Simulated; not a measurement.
# Lattice dynamics of Hf (model cell, started as body-centred cubic), part 2 of 2

Wanted: phonon frequencies of Hf (model cell, started as body-centred cubic) and what follows from them.

DFT PBE, scalar-relativistic, plane waves, PAW; PAW set soft_1.

So far. Step 3 (Relaxing to small forces for the phonons): The forces vanish by symmetry and the pressure is 0.000 GPa, within the tolerances set. The cell now holds 22.26 Å³/atom. The relaxed cell has a = 3.544 Å (conventional setting).

This is not the structure that Hf takes at ambient pressure and room temperature (hexagonal, No. 194); it is a model or a phase of other conditions.

## Step 4: The dispersion

Stability and thermal properties need the whole zone. Linear response on a 4×4×4 q mesh gives force constants as far as a supercell of that size would.

input.yaml

```yaml
crystal:
  lattice:
    - [-1.772003176, 1.772003176, 1.772003176]
    - [1.772003176, -1.772003176, 1.772003176]
    - [1.772003176, 1.772003176, -1.772003176]
  atoms:
    - { symbol: Hf, position: [0.0, 0.0, 0.0] }
kpoints:
  mp_grid: { grid: [16, 16, 16] }
hamiltonian:
  xc: pbe
  pseudopotentials: { kind: paw, paw: { folder: soft_1 } }
scf:
  occupations: { method: methfessel_paxton, width: 0.2 }
output:
  eigenvalues: true
phonons:
  method: dfpt
  qmesh: [4, 4, 4]
  temperatures: { t_max: 1000, t_step: 50 }
  qpath:
    path:
      - [[0.0, 0.0, 0.0], [0.5, -0.5, 0.5], [0.0, 0.0, 0.5], [0.0, 0.0, 0.0], [0.25, 0.25, 0.25], [0.5, -0.5, 0.5]]
      - [[0.25, 0.25, 0.25], [0.0, 0.0, 0.5]]
    npoints: 10
```

Launch:

```sh
dft run input.yaml --threads 4 --pin off --max-ram 16384MiB --backend cpu --events-out ev --progress --plain --runs-dir out
```

Numbers of over 12 decimals in the logs are rounded to 6 here.

The log of the run:

```text
[...]
Crystal: 1 atoms, lattice volume = 22.256 Å³
Basis set: ecut = 420 eV, 429 PW (Γ), exchange–correlation on 48×48×48 points (8 copies of the dense FFT grid, shifted against one another)
Bands: 17, of which v1, the nominal top of the filled ones, is band 13 counted from 1 (12 counted from 0)
Symmetry: 48 space group operations
k-points: 145 of 4096
[...]
SCF iter   1: F=—  HF=-15722.121796 eV  |F-HF|=—  |Δ(HF+E_count)|=         —  Δρ=3.07e-2  dr2=2.75e-1  ethr=3.10e-3  ⟨swp⟩=4.9  Hψ=10772  notcnv=0
[...]
SCF iter  10: F=-15722.027596 eV  HF=-15722.027596 eV  |F-HF|=9.09e-12  |Δ(HF+E_count)|=  2.36e-11  S|Δr|=    0.00e0  Δρ=5.80e-8  dr2=2.77e-13  ethr=1.00e-12  ⟨swp⟩=7.1  Hψ=13034  notcnv=0
SCF 1 converged in 10 iterations: F = -15722.027596 eV  dr2 = 2.77e-13
[...]
NSCF: frozen V_eff on 145 k-points
[...]
DFPT response loops at q = (0, 0, 0) (fractional): preconditioner auto → Kerker (q_TF=auto, 2.800 Å⁻¹) (partly filled bands, converged f_vac=0.000); β = 1.00, the filter's whole step (`scf.mixing.beta` (0.50) is not read by the response loops under this deck's `scf.mixing.preconditioner`; to damp them name `kerker` or `kerker_dos`, under which they read `scf.mixing.beta`, and type it under 1.00, their step now; both keys bind the ground state too); Broyden in place of MSR1
[...]
SCF converged after 10 iterations
[...]
Free energy (F): -15722.027596 eV
[...]
Internal energy: -15722.030980 eV  (E = F + TS)
E sigma→0 (E₀):  -15722.028442 eV
Entropy (-TS):   0.003385 eV (3.385 meV/atom)
Fermi energy:    17.917527 eV
[...]
--- Band table (eV; the first three rows and the last of 145) ---
  k-point 0: bands = [... 9 lower, 6.5003, 6.5311, 10.8676, 19.4444, 19.4444, 19.4444, 22.2414, 22.2414]
  k-point 1: bands = [... 9 lower, 6.4996, 6.5284, 11.0132, 19.3419, 19.4066, 19.5891, 22.0739, 22.2405]
  k-point 2: bands = [... 9 lower, 6.4977, 6.5218, 11.4346, 19.0662, 19.2434, 20.0180, 21.7655, 22.2493]
  k-point 144: bands = [... 9 lower, 6.5090, 6.5090, 15.3207, 15.3207, 24.7311, 24.7311, 24.7311, 25.1820]
--- Phonons (Γ-DFPT): 1 representative perturbation + reference (Σ response iterations 3) ---
  ASR residual: 1.026e-5 → 0.000e0 eV/Å²; symmetrization residual: 5.515e-12 eV/Å²
  ASR residual per site (eV/Å²): 1.03e-5
  Γ frequencies (cm⁻¹): 0.00 0.00 0.00
--- Phonons (arbitrary-q DFPT): 8 irreducible q on the 4×4×4 mesh ---
  q = [0.0000, 0.0000, 0.0000] (star 1, of the zone-centre solve; hermiticity 1.43e-7, symmetrization 4.73e-7): -0.00 -0.00 -0.00
  q = [0.0000, 0.0000, 0.2500] (star 12, 2 solved perturbations in 3336 linear systems a pass and spin channel, the states on 2176 of 4096 k-point pairs; hermiticity 8.57e-13, symmetrization 1.66e-12): -49.54 56.44 90.28
[...]
q = [0.2500, 0.2500, 0.2500] (star 2, 1 solved perturbation on 589 of 4096 k-point pairs; hermiticity 4.54e-12, symmetrization 4.38e-12): -53.87 -53.87 -53.87
[...]
sum rule: each row above includes the acoustic sum rule's correction from the zone centre's row sums; it moved no ω² by more than (0.13 cm⁻¹)²
  mesh force constants: q→R imaginary residual 0.00e0; ASR residual 1.026e-5 → 0.000e0 eV/Å²; symmetrization residual 1.998e-15 eV/Å²
  interpolated dispersion: 62 rows × 3 modes
  density of states and harmonic sums: on the 24×24×24 q-mesh, interpolated from the force constants of a 4×4×4 supercell (no non-analytic term)
  largest difference from the sums on the solved wave vectors: F 2.67e-2 eV, S 3.27e-5 and C_V 6.24e-6 eV/K
  zero-point energy: 0.011945 eV/cell   skipped modes (ω ≤ 0): 297, of them read as no rigid motion or as one in doubt: 294 (7.266e-1 modes/cell left out, lowest -91.50 cm⁻¹)   left out of the sums: 2.42e-1 of the cell's modes: C_V's classical limit lies that fraction below 3 k_B per atom; for a crystal, a wire or a layer, F and S can be off by more, and a phonons.interpolated_qmesh denser along its periods is the remedy for the sampling
```

The job ended after 2.7 min (4 threads of Arm Neoverse V2, shared host; peak memory 4 GiB; 10 min of CPU time).

The column dr2 measures how far the density is from self-consistency, as an energy; F and HF (Harris–Foulkes) agree once it is small.

This step gave:

* sum-rule residual before enforcement: 1.03e-5 eV/Å²
* lowest frequency on the path: -91.56 cm⁻¹
* highest frequency on the path or at a solved wavevector: 130.0 cm⁻¹
* lowest mode on the q mesh (acoustic modes at Γ apart): -91.32 cm⁻¹

Frequencies (cm⁻¹) solved at each irreducible wavevector; negative means imaginary. Frequencies by wavevector, by row:

| q in reciprocal lattice units | star | mode 1 | mode 2 | mode 3 |
| --- | --- | --- | --- | --- |
| 0 0 0 | 1 | 0 | 0 | 0 |
| 0 0 0.25 | 12 | -49.5 | 56.4 | 90.3 |
| 0 0 -0.5 | 6 | -91.3 | 89.5 | 93.3 |
| 0 0.25 0.25 | 24 | -55.6 | 47.2 | 106.3 |
| 0.25 0.25 0.25 | 2 | -53.9 | -53.9 | -53.9 |
| 0.25 0.25 -0.25 | 6 | 70.5 | 91.5 | 91.5 |
| 0.25 -0.5 -0.5 | 12 | 93.9 | 113.5 | 115.5 |
| -0.5 -0.5 -0.5 | 1 | 130 | 130 | 130 |

Interpolated from a 4×4×4 q mesh. Phonon branches along the path, in cm⁻¹:

| point | branch 1 | branch 2 | branch 3 |
| --- | --- | --- | --- |
| Γ | 0 | 0 | 0 |
| H | 130 | 130 | 130 |
| N | -91 | 90 | 93 |
| Γ | 0 | 0 | 0 |
| P | -54 | -54 | -54 |
| H | 130 | 130 | 130 |
| jump to P | -54 | -54 | -54 |
| N | -91 | 90 | 93 |

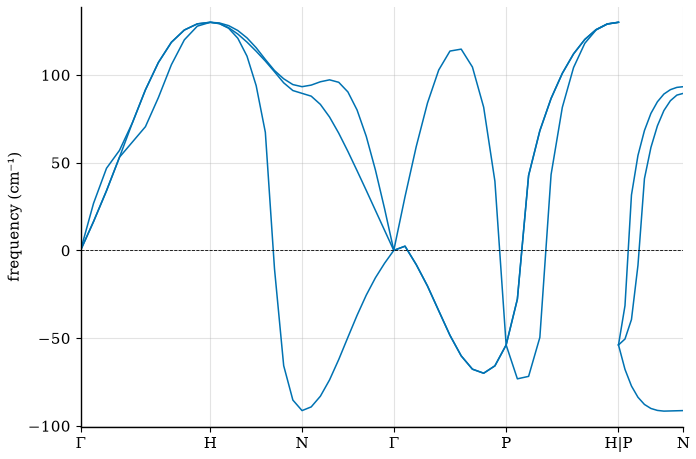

Phonon branches along the path.

Tetrahedra on a 24×24×24 mesh, mean over bins of 2 cm-1. Interpolated from a 4×4×4 q mesh. The phonon density of states by wavenumber; read off at these points:

| wavenumber (cm⁻¹) | phonon density of states (1/cm⁻¹/cell) |
| --- | --- |
| -90.0 | 0.00482 |
| -80.0 | 0.0128 |
| -77.0 | 0.0156 |
| -70.0 | 0.0112 |
| -60.0 | 0.00964 |
| -50.0 | 0.00907 |
| -40.0 | 0.00774 |
| -30.0 | 0.00590 |
| -20.0 | 0.00465 |
| -10.0 | 0.00409 |
| 0.0 | 0.00381 |
| 10.0 | 0.00441 |
| 20.0 | 0.00526 |
| 30.0 | 0.00681 |
| 40.0 | 0.00941 |
| 50.0 | 0.0118 |
| 60.0 | 0.0144 |
| 70.0 | 0.0171 |
| 80.0 | 0.0214 |
| 90.0 | 0.0281 |
| 100.0 | 0.0493 |
| 107.0 | 0.0513 |
| 110.0 | 0.0396 |
| 120.0 | 0.0155 |
| 130.0 | 0.00272 |

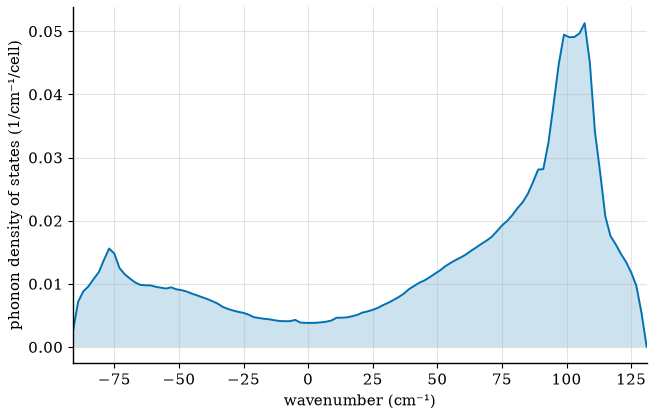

Phonon density of states, plotted against wavenumber.

Second derivatives of the energy by pair, one row for each kind of neighbour of each atom listed. Each entry sums the pair over the periodic images of the supercell that the q mesh stands for, and in a polar crystal it holds the long-range dipole part too. Force constants by pair, by row:

| atom | neighbour | distance (Å) | third of the trace (eV/Å²) | along the pair's line (eV/Å²) |
| --- | --- | --- | --- | --- |
| Hf1 | itself | 0 | 3.388 | – |
| Hf1 | Hf | 3.069 | -0.7099 | -2.136 |
| Hf1 | Hf | 3.544 | 0.6393 | 1.191 |
| Hf1 | Hf | 5.012 | -0.0918 | -0.4729 |
| Hf1 | Hf | 5.877 | 0.0054 | 7.00e-4 |
| Hf1 | Hf | 6.138 | -0.0399 | 0.0641 |
| Hf1 | Hf | 7.088 | -0.1548 | -0.3355 |

Symmetry leaves 8 wavevectors to solve. The lowest mode among them, the acoustic zeros apart, lies at q = (0, 0, -0.5) and is imaginary, 91.3i cm⁻¹, so the energy falls along it.

## Step 5: Results

```json
{
 "space group after relaxation (within 0.01 Å)": "Im-3m",
 "volume per atom": "22.3 Å³",
 "electronic character": "no gap on this mesh",
 "lowest mode on the q mesh (acoustic modes at Γ apart)": "-91.3 cm⁻¹",
 "highest frequency on the path or at a solved wavevector": "130 cm⁻¹",
 "imaginary modes on the 4×4×4 q mesh": "yes"
}
```

In words: Modes are clearly imaginary (beyond 10i cm⁻¹) at 4 of the 8 irreducible wavevectors, most at q = (0, 0, -0.5) (91.3i cm⁻¹), so this structure is not a minimum of the energy. With no gap, or one that is small against the smearing, the frequencies hang on the k mesh and the smearing, most of all near Kohn anomalies. Spin-orbit coupling is left out, which can matter for the heavy elements here. The starting cell was built on a prototype and not taken from a measurement, so the phase need not exist. These are harmonic frequencies at zero temperature: anharmonic shifts, linewidths and thermal expansion are left out.

[Logs are printed without paths, hosts, clocks, repeated set-up lines and the standing remarks that a program may print on its own settings, such as how far it seeks lower states.]

[Hosts, paths, dates, database ids (printed as entryN), source tags and the programs' standing remarks are cut or masked in the printed files.]
